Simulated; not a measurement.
## Run report: BH2F, molecular dynamics (part 1 of 5)

- system: BH2F
- method: RKS B3LYP/def2-TZVP

It belongs to a series of runs on one base structure; here: dynamics from the highest image of the converged band. Figures and captions count atoms from 1; the log counts them from 0 in places.

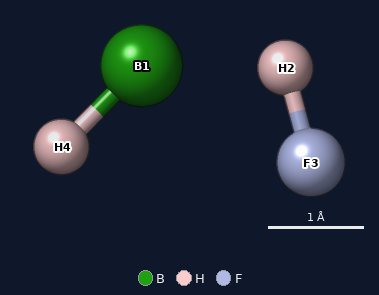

**Figure 1.** The input geometry (ball-and-stick view, seen on its broad side; atoms are numbered from 1 in the order of the input). Bond lengths as drawn: B–H 1.20 Å and F–H 1.04 Å.

### The input
```yaml
crystal:
  periodic: [false, false, false]
  atoms:
    - { symbol: B, position_ang: [-0.448259, 0.0, 0.367668] }
    - { symbol: H, position_ang: [0.950429, 0.0, 0.95584] }
    - { symbol: F, position_ang: [1.606371, 0.0, 0.147389] }
    - { symbol: H, position_ang: [-0.87224, 0.0, -0.757095] }
basis:
  gaussian: { orbitals: def2-TZVP }
hamiltonian:
  xc: b3lyp
md:
  timestep: 0.5
  n_steps: 200
  ensemble: nve
  temperature: 300.0
  initial_velocities: maxwell_boltzmann
  seed: 7192
```

Machine: 1 thread of Arm Neoverse V1, 24 GiB of memory available, shared host.

Run as:
```bash
dft run input.yaml --threads 1 --pin off --max-ram 2048MiB --backend cpu --events-out ev --progress --plain --runs-dir out
```

### What the program printed
```
Engine: dft, aarch64-unknown-linux-gnu
Functional definition: B3LYP
  parameter a0 = 0.2
  parameter ax = 0.72
  parameter ac = 0.81
  exchange = (1 - a0 - ax)*slater_x + ax*b88_x + a0*exact_x
  correlation = (1 - ac)*vwn_rpa_c + ac*lyp_c
413 factors; their error is unknown
mean field evaluation 1: about -3421.3288 eV, gradient 3.4e1 eV
mean field evaluation 2: about -3411.3741 eV, gradient 8.6e1 eV
mean field evaluation 4: about -3423.1640 eV, gradient 2.0e0 eV
mean field evaluation 8: about -3423.1755 eV, gradient 3.6e-2 eV
mean field evaluation 16: about -3423.1755 eV, gradient 2.9e-5 eV
mean field -3423.17547372 eV, -125.7993783477 hartree, gradient 2.9e-5 eV, S^2 0.000000; 0 other end points of the search recorded, 0 dependent functions left out
the calculation of the forces begins
reference -3423.17566223 eV, -125.7993852752 hartree; 8, 8 occupied and 66, 66 virtual orbitals, 413 factors
md step     0: t =     0.00 fs  T =   300.0 K  F+E_penalty+E_count = -3423.17547372 eV  E_kin = 0.077556 eV  conserved = -3423.09791773 eV  (27 SCF iters)
these checks for a lower state are left out or cut short: starts, cluster_reference, orbital_swaps, neighbouring_geometries, increment
413 factors; their error is unknown
mean field -3423.17386533 eV, -125.7993192403 hartree, gradient 7.7e-6 eV, S^2 0.000000; 0 other end points of the search recorded, 0 dependent functions left out
the calculation of the forces begins
reference -3423.17405406 eV, -125.7993261761 hartree; 8, 8 occupied and 66, 66 virtual orbitals, 413 factors
md step     1: t =     0.50 fs  T =   294.0 K  F+E_penalty+E_count = -3423.17386533 eV  E_kin = 0.076001 eV  conserved = -3423.09786391 eV  (31 SCF iters)
[... from here on the SCF iterations and repeated set-up lines of each step are left out, up to the last step ...]
md step     2: t =     1.00 fs  T =   277.9 K  F+E_penalty+E_count = -3423.16964081 eV  E_kin = 0.071855 eV  conserved = -3423.09778559 eV  (31 SCF iters)
md step     3: t =     1.50 fs  T =   256.2 K  F+E_penalty+E_count = -3423.16392536 eV  E_kin = 0.066230 eV  conserved = -3423.09769585 eV  (31 SCF iters)
md step     4: t =     2.00 fs  T =   233.8 K  F+E_penalty+E_count = -3423.15805079 eV  E_kin = 0.060443 eV  conserved = -3423.09760815 eV  (31 SCF iters)
md step     5: t =     2.50 fs  T =   215.9 K  F+E_penalty+E_count = -3423.15333843 eV  E_kin = 0.055803 eV  conserved = -3423.09753533 eV  (31 SCF iters)
md step     6: t =     3.00 fs  T =   206.6 K  F+E_penalty+E_count = -3423.15089393 eV  E_kin = 0.053407 eV  conserved = -3423.09748709 eV  (31 SCF iters)
md step     7: t =     3.50 fs  T =   208.8 K  F+E_penalty+E_count = -3423.15144795 eV  E_kin = 0.053979 eV  conserved = -3423.09746852 eV  (31 SCF iters)
md step     8: t =     4.00 fs  T =   223.6 K  F+E_penalty+E_count = -3423.15527445 eV  E_kin = 0.057796 eV  conserved = -3423.09747822 eV  (31 SCF iters)
md step     9: t =     4.50 fs  T =   250.3 K  F+E_penalty+E_count = -3423.16220847 eV  E_kin = 0.064699 eV  conserved = -3423.09750933 eV  (31 SCF iters)
md step    10: t =     5.00 fs  T =   287.0 K  F+E_penalty+E_count = -3423.17175427 eV  E_kin = 0.074203 eV  conserved = -3423.09755095 eV  (31 SCF iters)
md step    11: t =     5.50 fs  T =   331.4 K  F+E_penalty+E_count = -3423.18325452 eV  E_kin = 0.085663 eV  conserved = -3423.09759140 eV  (31 SCF iters)
md step    12: t =     6.00 fs  T =   380.8 K  F+E_penalty+E_count = -3423.19607599 eV  E_kin = 0.098455 eV  conserved = -3423.09762056 eV  (31 SCF iters)
md step    13: t =     6.50 fs  T =   433.8 K  F+E_penalty+E_count = -3423.20977311 eV  E_kin = 0.112142 eV  conserved = -3423.09763134 eV  (31 SCF iters)
md step    14: t =     7.00 fs  T =   489.7 K  F+E_penalty+E_count = -3423.22420659 eV  E_kin = 0.126587 eV  conserved = -3423.09761986 eV  (31 SCF iters)
md step    15: t =     7.50 fs  T =   549.4 K  F+E_penalty+E_count = -3423.23961243 eV  E_kin = 0.142028 eV  conserved = -3423.09758474 eV  (31 SCF iters)
md step    16: t =     8.00 fs  T =   615.4 K  F+E_penalty+E_count = -3423.25663129 eV  E_kin = 0.159105 eV  conserved = -3423.09752616 eV  (31 SCF iters)
md step    17: t =     8.50 fs  T =   691.9 K  F+E_penalty+E_count = -3423.27631431 eV  E_kin = 0.178870 eV  conserved = -3423.09744432 eV  (47 SCF iters)
md step    18: t =     9.00 fs  T =   784.4 K  F+E_penalty+E_count = -3423.30012476 eV  E_kin = 0.202786 eV  conserved = -3423.09733882 eV  (30 SCF iters)
md step    19: t =     9.50 fs  T =   900.3 K  F+E_penalty+E_count = -3423.32994931 eV  E_kin = 0.232742 eV  conserved = -3423.09720778 eV  (30 SCF iters)
md step    20: t =    10.00 fs  T =  1048.6 K  F+E_penalty+E_count = -3423.36812900 eV  E_kin = 0.271081 eV  conserved = -3423.09704755 eV  (30 SCF iters)
md step    21: t =    10.50 fs  T =  1240.4 K  F+E_penalty+E_count = -3423.41751323 eV  E_kin = 0.320660 eV  conserved = -3423.09685334 eV  (30 SCF iters)
md step    22: t =    11.00 fs  T =  1488.9 K  F+E_penalty+E_count = -3423.48152512 eV  E_kin = 0.384904 eV  conserved = -3423.09662153 eV  (30 SCF iters)
md step    23: t =    11.50 fs  T =  1809.7 K  F+E_penalty+E_count = -3423.56419437 eV  E_kin = 0.467837 eV  conserved = -3423.09635689 eV  (30 SCF iters)
md step    24: t =    12.00 fs  T =  2220.2 K  F+E_penalty+E_count = -3423.67005685 eV  E_kin = 0.573974 eV  conserved = -3423.09608335 eV  (30 SCF iters)
md step    25: t =    12.50 fs  T =  2738.3 K  F+E_penalty+E_count = -3423.80377074 eV  E_kin = 0.707913 eV  conserved = -3423.09585806 eV  (28 SCF iters)
md step    26: t =    13.00 fs  T =  3378.9 K  F+E_penalty+E_count = -3423.96928297 eV  E_kin = 0.873506 eV  conserved = -3423.09577677 eV  (28 SCF iters)
md step    27: t =    13.50 fs  T =  4148.9 K  F+E_penalty+E_count = -3424.16852638 eV  E_kin = 1.072574 eV  conserved = -3423.09595227 eV  (28 SCF iters)
md step    28: t =    14.00 fs  T =  5042.2 K  F+E_penalty+E_count = -3424.39997035 eV  E_kin = 1.303499 eV  conserved = -3423.09647106 eV  (28 SCF iters)
md step    29: t =    14.50 fs  T =  6035.5 K  F+E_penalty+E_count = -3424.65763677 eV  E_kin = 1.560300 eV  conserved = -3423.09733703 eV  (28 SCF iters)
md step    30: t =    15.00 fs  T =  7089.5 K  F+E_penalty+E_count = -3424.93123459 eV  E_kin = 1.832781 eV  conserved = -3423.09845347 eV  (28 SCF iters)
md step    31: t =    15.50 fs  T =  8153.8 K  F+E_penalty+E_count = -3425.20756759 eV  E_kin = 2.107918 eV  conserved = -3423.09964911 eV  (28 SCF iters)
md step    32: t =    16.00 fs  T =  9175.4 K  F+E_penalty+E_count = -3425.47276312 eV  E_kin = 2.372023 eV  conserved = -3423.10073977 eV  (28 SCF iters)
md step    33: t =    16.50 fs  T = 10107.4 K  F+E_penalty+E_count = -3425.71455056 eV  E_kin = 2.612972 eV  conserved = -3423.10157872 eV  (28 SCF iters)
md step    34: t =    17.00 fs  T = 10915.6 K  F+E_penalty+E_count = -3425.92397949 eV  E_kin = 2.821895 eV  conserved = -3423.10208418 eV  (28 SCF iters)
md step    35: t =    17.50 fs  T = 11581.6 K  F+E_penalty+E_count = -3426.09632465 eV  E_kin = 2.994081 eV  conserved = -3423.10224375 eV  (28 SCF iters)
md step    36: t =    18.00 fs  T = 12103.7 K  F+E_penalty+E_count = -3426.23115014 eV  E_kin = 3.129043 eV  conserved = -3423.10210748 eV  (28 SCF iters)
md step    37: t =    18.50 fs  T = 12493.7 K  F+E_penalty+E_count = -3426.33163885 eV  E_kin = 3.229875 eV  conserved = -3423.10176394 eV  (28 SCF iters)
md step    38: t =    19.00 fs  T = 12773.2 K  F+E_penalty+E_count = -3426.40345320 eV  E_kin = 3.302139 eV  conserved = -3423.10131445 eV  (28 SCF iters)
md step    39: t =    19.50 fs  T = 12968.2 K  F+E_penalty+E_count = -3426.45340909 eV  E_kin = 3.352550 eV  conserved = -3423.10085931 eV  (28 SCF iters)
md step    40: t =    20.00 fs  T = 13104.2 K  F+E_penalty+E_count = -3426.48816994 eV  E_kin = 3.387686 eV  conserved = -3423.10048365 eV  (28 SCF iters)
md step    41: t =    20.50 fs  T = 13201.6 K  F+E_penalty+E_count = -3426.51312713 eV  E_kin = 3.412874 eV  conserved = -3423.10025360 eV  (28 SCF iters)
md step    42: t =    21.00 fs  T = 13272.9 K  F+E_penalty+E_count = -3426.53153870 eV  E_kin = 3.431321 eV  conserved = -3423.10021801 eV  (27 SCF iters)
md step    43: t =    21.50 fs  T = 13320.1 K  F+E_penalty+E_count = -3426.54391484 eV  E_kin = 3.443504 eV  conserved = -3423.10041129 eV  (27 SCF iters)
md step    44: t =    22.00 fs  T = 13332.7 K  F+E_penalty+E_count = -3426.54762362 eV  E_kin = 3.446770 eV  conserved = -3423.10085315 eV  (27 SCF iters)
md step    45: t =    22.50 fs  T = 13288.0 K  F+E_penalty+E_count = -3426.53674496 eV  E_kin = 3.435210 eV  conserved = -3423.10153455 eV  (28 SCF iters)
md step    46: t =    23.00 fs  T = 13151.4 K  F+E_penalty+E_count = -3426.50232398 eV  E_kin = 3.399910 eV  conserved = -3423.10241448 eV  (28 SCF iters)
md step    47: t =    23.50 fs  T = 12879.8 K  F+E_penalty+E_count = -3426.43310349 eV  E_kin = 3.329689 eV  conserved = -3423.10341493 eV  (29 SCF iters)
md step    48: t =    24.00 fs  T = 12426.6 K  F+E_penalty+E_count = -3426.31690111 eV  E_kin = 3.212527 eV  conserved = -3423.10437447 eV  (29 SCF iters)
md step    49: t =    24.50 fs  T = 11751.8 K  F+E_penalty+E_count = -3426.14311293 eV  E_kin = 3.038067 eV  conserved = -3423.10504547 eV  (28 SCF iters)
md step    50: t =    25.00 fs  T = 10835.9 K  F+E_penalty+E_count = -3425.90641302 eV  E_kin = 2.801295 eV  conserved = -3423.10511852 eV  (28 SCF iters)
md step    51: t =    25.50 fs  T =  9697.8 K  F+E_penalty+E_count = -3425.61132638 eV  E_kin = 2.507072 eV  conserved = -3423.10425446 eV  (25 SCF iters)
md step    52: t =    26.00 fs  T =  8412.0 K  F+E_penalty+E_count = -3425.27691317 eV  E_kin = 2.174677 eV  conserved = -3423.10223592 eV  (28 SCF iters)
md step    53: t =    26.50 fs  T =  7118.4 K  F+E_penalty+E_count = -3424.93942372 eV  E_kin = 1.840259 eV  conserved = -3423.09916429 eV  (28 SCF iters)
md step    54: t =    27.00 fs  T =  6013.2 K  F+E_penalty+E_count = -3424.65012934 eV  E_kin = 1.554521 eV  conserved = -3423.09560860 eV  (28 SCF iters)
md step    55: t =    27.50 fs  T =  5313.6 K  F+E_penalty+E_count = -3424.46626933 eV  E_kin = 1.373664 eV  conserved = -3423.09260505 eV  (28 SCF iters)
md step    56: t =    28.00 fs  T =  5198.7 K  F+E_penalty+E_count = -3424.43536454 eV  E_kin = 1.343958 eV  conserved = -3423.09140643 eV  (29 SCF iters)
md step    57: t =    28.50 fs  T =  5739.3 K  F+E_penalty+E_count = -3424.57676843 eV  E_kin = 1.483731 eV  conserved = -3423.09303776 eV  (30 SCF iters)
md step    58: t =    29.00 fs  T =  6843.2 K  F+E_penalty+E_count = -3424.86702253 eV  E_kin = 1.769113 eV  conserved = -3423.09790937 eV  (28 SCF iters)
md step    59: t =    29.50 fs  T =  8235.7 K  F+E_penalty+E_count = -3425.23480295 eV  E_kin = 2.129094 eV  conserved = -3423.10570904 eV  (28 SCF iters)
md step    60: t =    30.00 fs  T =  9486.1 K  F+E_penalty+E_count = -3425.56767016 eV  E_kin = 2.452353 eV  conserved = -3423.11531725 eV  (28 SCF iters)
md step    61: t =    30.50 fs  T = 10094.2 K  F+E_penalty+E_count = -3425.73335629 eV  E_kin = 2.609554 eV  conserved = -3423.12380228 eV  (28 SCF iters)
md step    62: t =    31.00 fs  T =  9694.5 K  F+E_penalty+E_count = -3425.63062271 eV  E_kin = 2.506217 eV  conserved = -3423.12440608 eV  (28 SCF iters)
md step    63: t =    31.50 fs  T =  8439.0 K  F+E_penalty+E_count = -3425.29074896 eV  E_kin = 2.181652 eV  conserved = -3423.10909683 eV  (29 SCF iters)
md step    64: t =    32.00 fs  T =  7294.9 K  F+E_penalty+E_count = -3424.97112387 eV  E_kin = 1.885881 eV  conserved = -3423.08524298 eV  (28 SCF iters)
md step    65: t =    32.50 fs  T =  7484.9 K  F+E_penalty+E_count = -3425.01654532 eV  E_kin = 1.934989 eV  conserved = -3423.08155622 eV  (29 SCF iters)
md step    66: t =    33.00 fs  T =  9175.2 K  F+E_penalty+E_count = -3425.47512154 eV  E_kin = 2.371972 eV  conserved = -3423.10314905 eV  (29 SCF iters)
md step    67: t =    33.50 fs  T = 11276.9 K  F+E_penalty+E_count = -3426.03675246 eV  E_kin = 2.915315 eV  conserved = -3423.12143750 eV  (28 SCF iters)
md step    68: t =    34.00 fs  T = 12692.1 K  F+E_penalty+E_count = -3426.40462264 eV  E_kin = 3.281170 eV  conserved = -3423.12345241 eV  (28 SCF iters)
md step    69: t =    34.50 fs  T = 13092.7 K  F+E_penalty+E_count = -3426.50135573 eV  E_kin = 3.384713 eV  conserved = -3423.11664250 eV  (26 SCF iters)
md step    70: t =    35.00 fs  T = 12697.8 K  F+E_penalty+E_count = -3426.39155752 eV  E_kin = 3.282632 eV  conserved = -3423.10892582 eV  (28 SCF iters)
md step    71: t =    35.50 fs  T = 11860.4 K  F+E_penalty+E_count = -3426.16937444 eV  E_kin = 3.066157 eV  conserved = -3423.10321780 eV  (28 SCF iters)
md step    72: t =    36.00 fs  T = 10867.3 K  F+E_penalty+E_count = -3425.90912806 eV  E_kin = 2.809425 eV  conserved = -3423.09970346 eV  (28 SCF iters)
md step    73: t =    36.50 fs  T =  9901.3 K  F+E_penalty+E_count = -3425.65752848 eV  E_kin = 2.559695 eV  conserved = -3423.09783316 eV  (28 SCF iters)
md step    74: t =    37.00 fs  T =  9059.6 K  F+E_penalty+E_count = -3425.43918274 eV  E_kin = 2.342087 eV  conserved = -3423.09709569 eV  (28 SCF iters)
md step    75: t =    37.50 fs  T =  8377.9 K  F+E_penalty+E_count = -3425.26303735 eV  E_kin = 2.165863 eV  conserved = -3423.09717438 eV  (28 SCF iters)
md step    76: t =    38.00 fs  T =  7847.4 K  F+E_penalty+E_count = -3425.12661826 eV  E_kin = 2.028702 eV  conserved = -3423.09791647 eV  (29 SCF iters)
md step    77: t =    38.50 fs  T =  7423.3 K  F+E_penalty+E_count = -3425.01828864 eV  E_kin = 1.919067 eV  conserved = -3423.09922153 eV  (29 SCF iters)
md step    78: t =    39.00 fs  T =  7032.9 K  F+E_penalty+E_count = -3424.91903021 eV  E_kin = 1.818150 eV  conserved = -3423.10088005 eV  (28 SCF iters)
md step    79: t =    39.50 fs  T =  6590.4 K  F+E_penalty+E_count = -3424.80609671 eV  E_kin = 1.703746 eV  conserved = -3423.10235105 eV  (27 SCF iters)
md step    80: t =    40.00 fs  T =  6030.1 K  F+E_penalty+E_count = -3424.66153682 eV  E_kin = 1.558913 eV  conserved = -3423.10262368 eV  (28 SCF iters)
md step    81: t =    40.50 fs  T =  5362.1 K  F+E_penalty+E_count = -3424.48681116 eV  E_kin = 1.386210 eV  conserved = -3423.10060084 eV  (28 SCF iters)
md step    82: t =    41.00 fs  T =  4721.2 K  F+E_penalty+E_count = -3424.31691188 eV  E_kin = 1.220515 eV  conserved = -3423.09639707 eV  (28 SCF iters)
md step    83: t =    41.50 fs  T =  4344.6 K  F+E_penalty+E_count = -3424.21570504 eV  E_kin = 1.123160 eV  conserved = -3423.09254544 eV  (28 SCF iters)
md step    84: t =    42.00 fs  T =  4434.8 K  F+E_penalty+E_count = -3424.23882986 eV  E_kin = 1.146480 eV  conserved = -3423.09234976 eV  (29 SCF iters)
md step    85: t =    42.50 fs  T =  5001.1 K  F+E_penalty+E_count = -3424.38890790 eV  E_kin = 1.292880 eV  conserved = -3423.09602761 eV  (29 SCF iters)
md step    86: t =    43.00 fs  T =  5850.4 K  F+E_penalty+E_count = -3424.61285232 eV  E_kin = 1.512455 eV  conserved = -3423.10039690 eV  (28 SCF iters)
md step    87: t =    43.50 fs  T =  6739.7 K  F+E_penalty+E_count = -3424.84499578 eV  E_kin = 1.742344 eV  conserved = -3423.10265197 eV  (28 SCF iters)
md step    88: t =    44.00 fs  T =  7523.6 K  F+E_penalty+E_count = -3425.04746502 eV  E_kin = 1.945012 eV  conserved = -3423.10245277 eV  (25 SCF iters)
md step    89: t =    44.50 fs  T =  8188.7 K  F+E_penalty+E_count = -3425.21784176 eV  E_kin = 2.116945 eV  conserved = -3423.10089641 eV  (28 SCF iters)
md step    90: t =    45.00 fs  T =  8804.2 K  F+E_penalty+E_count = -3425.37518269 eV  E_kin = 2.276055 eV  conserved = -3423.09912756 eV  (29 SCF iters)
md step    91: t =    45.50 fs  T =  9460.8 K  F+E_penalty+E_count = -3425.54366009 eV  E_kin = 2.445795 eV  conserved = -3423.09786557 eV  (28 SCF iters)
md step    92: t =    46.00 fs  T = 10227.5 K  F+E_penalty+E_count = -3425.74156731 eV  E_kin = 2.644008 eV  conserved = -3423.09755901 eV  (27 SCF iters)
md step    93: t =    46.50 fs  T = 11123.7 K  F+E_penalty+E_count = -3425.97437162 eV  E_kin = 2.875695 eV  conserved = -3423.09867694 eV  (28 SCF iters)
md step    94: t =    47.00 fs  T = 12091.6 K  F+E_penalty+E_count = -3426.22790590 eV  E_kin = 3.125928 eV  conserved = -3423.10197823 eV  (28 SCF iters)
md step    95: t =    47.50 fs  T = 12957.3 K  F+E_penalty+E_count = -3426.45831560 eV  E_kin = 3.349721 eV  conserved = -3423.10859413 eV  (28 SCF iters)
md step    96: t =    48.00 fs  T = 13381.1 K  F+E_penalty+E_count = -3426.57870795 eV  E_kin = 3.459285 eV  conserved = -3423.11942251 eV  (27 SCF iters)
md step    97: t =    48.50 fs  T = 12849.6 K  F+E_penalty+E_count = -3426.45417570 eV  E_kin = 3.321869 eV  conserved = -3423.13230652 eV  (27 SCF iters)
md step    98: t =    49.00 fs  T = 10886.9 K  F+E_penalty+E_count = -3425.94993947 eV  E_kin = 2.814476 eV  conserved = -3423.13546377 eV  (27 SCF iters)
md step    99: t =    49.50 fs  T =  7756.9 K  F+E_penalty+E_count = -3425.11407140 eV  E_kin = 2.005310 eV  conserved = -3423.10876163 eV  (28 SCF iters)
md step   100: t =    50.00 fs  T =  5215.7 K  F+E_penalty+E_count = -3424.41446261 eV  E_kin = 1.348372 eV  conserved = -3423.06609073 eV  (28 SCF iters)
md step   101: t =    50.50 fs  T =  5382.1 K  F+E_penalty+E_count = -3424.46168487 eV  E_kin = 1.391393 eV  conserved = -3423.07029221 eV  (28 SCF iters)
md step   102: t =    51.00 fs  T =  8090.5 K  F+E_penalty+E_count = -3425.20365982 eV  E_kin = 2.091564 eV  conserved = -3423.11209630 eV  (27 SCF iters)
md step   103: t =    51.50 fs  T = 11208.3 K  F+E_penalty+E_count = -3426.03029451 eV  E_kin = 2.897575 eV  conserved = -3423.13271913 eV  (27 SCF iters)
md step   104: t =    52.00 fs  T = 13232.9 K  F+E_penalty+E_count = -3426.54991916 eV  E_kin = 3.420973 eV  conserved = -3423.12894577 eV  (27 SCF iters)
md step   105: t =    52.50 fs  T = 13962.5 K  F+E_penalty+E_count = -3426.72937919 eV  E_kin = 3.609588 eV  conserved = -3423.11979128 eV  (28 SCF iters)
md step   106: t =    53.00 fs  T = 13706.1 K  F+E_penalty+E_count = -3426.65713734 eV  E_kin = 3.543300 eV  conserved = -3423.11383761 eV  (27 SCF iters)
md step   107: t =    53.50 fs  T = 12741.5 K  F+E_penalty+E_count = -3426.40503346 eV  E_kin = 3.293937 eV  conserved = -3423.11109670 eV  (25 SCF iters)
md step   108: t =    54.00 fs  T = 11243.9 K  F+E_penalty+E_count = -3426.01515505 eV  E_kin = 2.906771 eV  conserved = -3423.10838410 eV  (28 SCF iters)
md step   109: t =    54.50 fs  T =  9425.8 K  F+E_penalty+E_count = -3425.53925882 eV  E_kin = 2.436752 eV  conserved = -3423.10250645 eV  (28 SCF iters)
md step   110: t =    55.00 fs  T =  7670.2 K  F+E_penalty+E_count = -3425.07707703 eV  E_kin = 1.982906 eV  conserved = -3423.09417108 eV  (29 SCF iters)
md step   111: t =    55.50 fs  T =  6449.8 K  F+E_penalty+E_count = -3424.75708802 eV  E_kin = 1.667404 eV  conserved = -3423.08968357 eV  (28 SCF iters)
md step   112: t =    56.00 fs  T =  6000.6 K  F+E_penalty+E_count = -3424.64508405 eV  E_kin = 1.551269 eV  conserved = -3423.09381468 eV  (29 SCF iters)
md step   113: t =    56.50 fs  T =  6103.7 K  F+E_penalty+E_count = -3424.68023339 eV  E_kin = 1.577927 eV  conserved = -3423.10230602 eV  (27 SCF iters)
md step   114: t =    57.00 fs  T =  6288.1 K  F+E_penalty+E_count = -3424.73333420 eV  E_kin = 1.625608 eV  conserved = -3423.10772574 eV  (28 SCF iters)
md step   115: t =    57.50 fs  T =  6208.2 K  F+E_penalty+E_count = -3424.71270275 eV  E_kin = 1.604953 eV  conserved = -3423.10774973 eV  (27 SCF iters)
md step   116: t =    58.00 fs  T =  5803.2 K  F+E_penalty+E_count = -3424.60467697 eV  E_kin = 1.500235 eV  conserved = -3423.10444207 eV  (27 SCF iters)
md step   117: t =    58.50 fs  T =  5216.3 K  F+E_penalty+E_count = -3424.44894951 eV  E_kin = 1.348514 eV  conserved = -3423.10043574 eV  (29 SCF iters)
md step   118: t =    59.00 fs  T =  4653.1 K  F+E_penalty+E_count = -3424.30023396 eV  E_kin = 1.202913 eV  conserved = -3423.09732093 eV  (29 SCF iters)
```

Cost: the B3LYP/def2-TZVP dynamics run behind this (4 atoms in its input) took 2.8 min of wall time on one thread of Arm Neoverse V1. The machine was shared with other jobs. The program was a development build.
